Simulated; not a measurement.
## Mt: atomic calculation

System: atomic meitnerium (Mt) in the configuration [Rn] 5f14 6d7 7s2 (open shells shared over both j by 2j + 1). The nucleus has an rms radius of 5.0625 fm.
Method: Dirac Kohn-Sham, LDA (Slater exchange, Perdew-Wang correlation), spin-unpolarised, spherical densities, finite nucleus (the in-house radial solver).

Input:
```
Z 109
configuration [Rn] 5f14 6d7 7s2 7p0 6f0
relativity Dirac
functional lda,pw
spin unpolarised
j_filling average
nucleus finite rms 5.0625 fm
c 137.035999084
```

Energies in input and log are in hartree, lengths in bohr (the nuclear radius in fm).

Log:
```
1s1/2   1   2.0000       -6536.57907223
2s1/2   1   2.0000       -1310.36181165
2p1/2   1   2.0000       -1274.31445480
2p3/2   1   4.0000        -932.77987101
3s1/2   1   2.0000        -348.06314229
3p1/2   1   2.0000        -330.77928584
3p3/2   1   4.0000        -248.73244270
3d3/2   1   4.0000        -221.90906139
3d5/2   1   6.0000        -207.40582739
4s1/2   1   2.0000         -97.58616282
4p1/2   1   2.0000         -89.25850665
4p3/2   1   4.0000         -66.14148026
4d3/2   1   4.0000         -53.22111255
4d5/2   1   6.0000         -49.38179274
4f5/2   1   6.0000         -32.37882671
4f7/2   1   8.0000         -31.26231548
5s1/2   1   2.0000         -24.43859788
5p1/2   1   2.0000         -20.78555618
5p3/2   1   4.0000         -14.29208590
5d3/2   1   4.0000          -8.99291553
5d5/2   1   6.0000          -8.06123474
5f5/2   1   6.0000          -1.91512695
5f7/2   1   8.0000          -1.73412572
6s1/2   1   2.0000          -4.10236556
6p1/2   1   2.0000          -2.85378729
6p3/2   1   4.0000          -1.61693329
6d3/2   1   2.8000          -0.27806944
6d5/2   1   4.2000          -0.19607745
7s1/2   1   2.0000          -0.30770846
7p1/2   1   0.0000          -0.09965737
7p3/2   1   0.0000          -0.03216987
6f5/2   1   0.0000           0.00027128
6f7/2   1   0.0000           0.00027128
Etot -43950.86450083309
Ekin 61046.90757467106
Encl -120186.23275451214
Eh 15832.532285267469
Exc -644.0716062594886
err 1.7234592186312047e-09
it 15
```

Orbitals:

```tsv
orbital	occupation	energy (eV)	⟨r⟩ (bohr)	outer maximum (bohr)
1s	2	−177869.4	0.01034	0.00567
2s	2	−35656.8	0.04243	0.0365
2p1/2	2	−34675.9	0.03320	0.0242
2p3/2	4	−25382.2	0.04606	0.0357
3s	2	−9471.3	0.1120	0.105
3p1/2	2	−9001.0	0.1039	0.0955
3p3/2	4	−6768.4	0.1268	0.118
3d3/2	4	−6038.5	0.1082	0.0892
3d5/2	6	−5643.8	0.1145	0.0948
4s	2	−2655.5	0.2407	0.232
4p1/2	2	−2428.8	0.2364	0.226
4p3/2	4	−1799.8	0.2788	0.267
4d3/2	4	−1448.2	0.2705	0.253
4d5/2	6	−1343.7	0.2819	0.264
4f5/2	6	−881.073	0.2616	0.217
4f7/2	8	−850.691	0.2670	0.221
5s	2	−665.008	0.4788	0.464
5p1/2	2	−565.604	0.4880	0.469
5p3/2	4	−388.907	0.5731	0.548
5d3/2	4	−244.710	0.6108	0.569
5d5/2	6	−219.357	0.6374	0.592
6s	2	−111.631	1.002	0.934
6p1/2	2	−77.656	1.080	0.987
5f5/2	6	−52.113	0.7682	0.650
5f7/2	8	−47.188	0.7879	0.663
6p3/2	4	−43.999	1.328	1.19
7s	2	−8.373	2.690	2.28
6d3/2	2.8	−7.567	1.885	1.48
6d5/2	4.2	−5.336	2.069	1.58
7p1/2	0	−2.712	3.578	2.83
7p3/2	0	−0.875	5.092	3.89
```

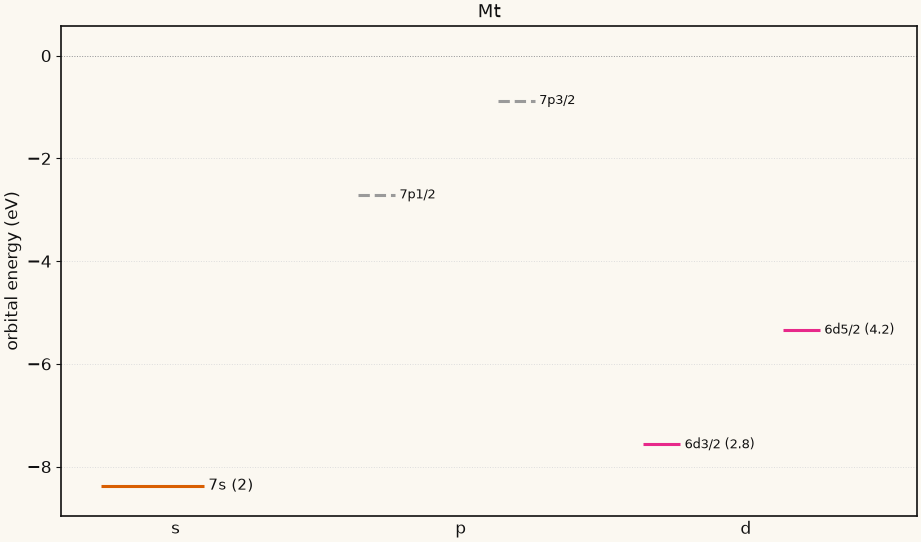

Figure 1. The outer levels are drawn by angular momentum (occupations in brackets, the lower j at the left of each column, empty levels dashed). The highest occupied level is 6d5/2 at −5.34 eV. From the top down the occupied levels run 6d5/2 (−5.34 eV), 6d3/2 (−7.57 eV), 7s (−8.37 eV). The lowest empty level drawn is 7p1/2 at −2.71 eV. Spin-orbit splittings: 7p 1.84 eV, 6d 2.23 eV.

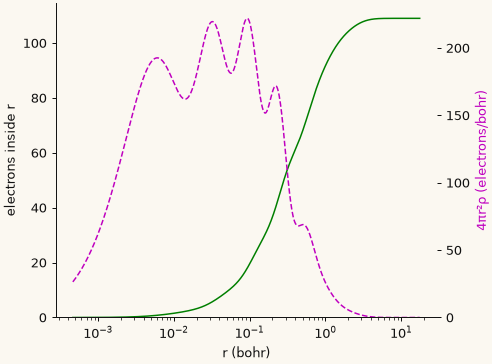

Figure 2. The number of electrons inside radius r (solid) and the radial density 4πr²ρ (dashed). The count levels off at 109 electrons. Half of them lie within 0.321 bohr, 90 % within 1.33 bohr and 99 % within 3.23 bohr. The radial density has minima at 0.0141, 0.0566, 0.160 and 0.439 bohr, where the count stands at 2.2, 10.6, 30.3 and 63.7; these part the shells that the density resolves.

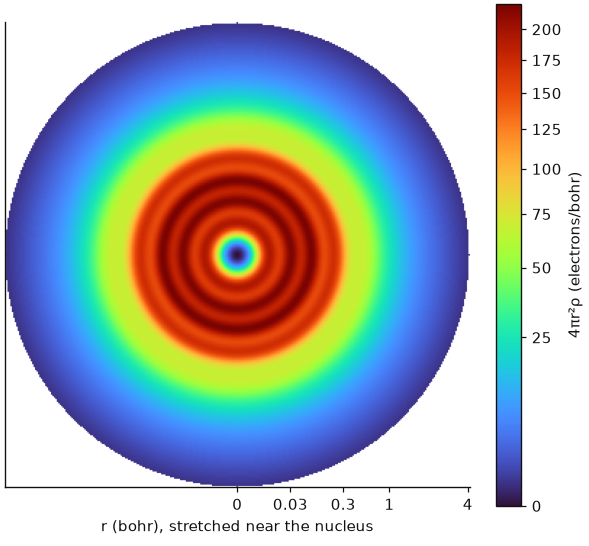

Figure 3. The radial density 4πr²ρ as a disc about the nucleus, with the radius drawn as r to the power 0.3. There are 5 maxima, at r = 0.00602, 0.0323, 0.0929, 0.220 and 0.507 bohr, parted by minima at 0.0141, 0.0566, 0.160 and 0.439 bohr, inside which lie 2.2, 10.6, 30.3 and 63.7 electrons. The outermost maximum rises little above the minimum before it. The configuration has 7 principal shells, so not every shell has a maximum of its own.

Summary:

- outcome: converged
- total energy: −43950.8645 hartree
- kinetic energy: 61046.9076 hartree
- electron–nucleus energy: −120186.2328 hartree
- Hartree energy: 15832.5323 hartree
- exchange–correlation energy: −644.071606 hartree
- radius at density 0.001 e/bohr³: 4.55 bohr
- SCF iterations: 15
- hardware: 1 CPU thread, shared host

Notes:

The nucleus was changed on purpose (rms radius × 0.841), so it needn't be that of the element.

The run behind this took 0.24 s of wall time on one thread (processor not recorded).
